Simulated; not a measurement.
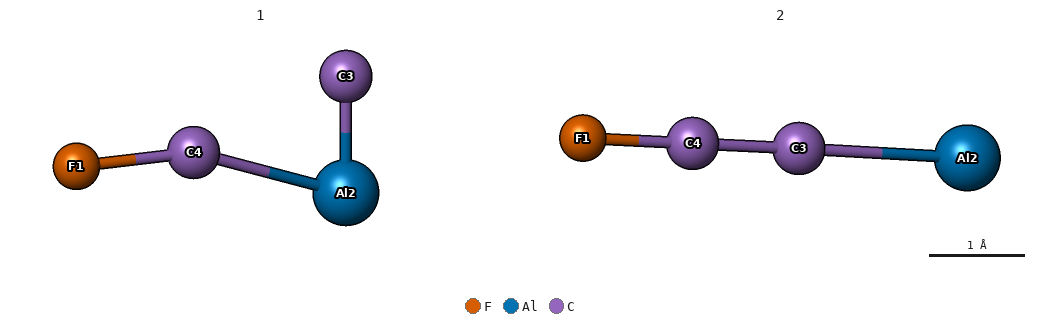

Two geometries of AlC2F, drawn at one scale. One is the start of a relaxation, the other its converged end. A ball-and-stick model, seen at a tilt.

These are results of an electronic-structure code, RKS PBE-D4/def2-SVP, not measurements. Settings: force threshold 0.03 eV/Å; at most 250 steps.

Question: Which of the two is the end point?

Answer: Structure 2 is the relaxed one. After 16 geometry steps the energy has fallen by 15.681 eV. The largest force component goes from 49 to 0.023 eV/Å. Al2 moves most after the best rigid fit: 1.20 Å. Largest moves by element: Al 1.20 Å, C 1.04 Å, F 0.36 Å. Some distances before and after: Al2–C4 1.868 → 3.211 Å, Al2–C3 1.268 → 1.969 Å, C3–C4 1.868 → 1.242 Å, F1–C4 1.350 → 1.280 Å. New bonds form, among them: C3–C4 (1.87 → 1.24 Å). Bonds break, among them: Al2–C4 (1.87 → 3.21 Å).

Time and hardware: the run behind this (4 atoms in its input) took 23 s (wall time) on 2 threads of Intel Xeon Platinum 8259CL. The host was shared with other jobs. The program was a development build.
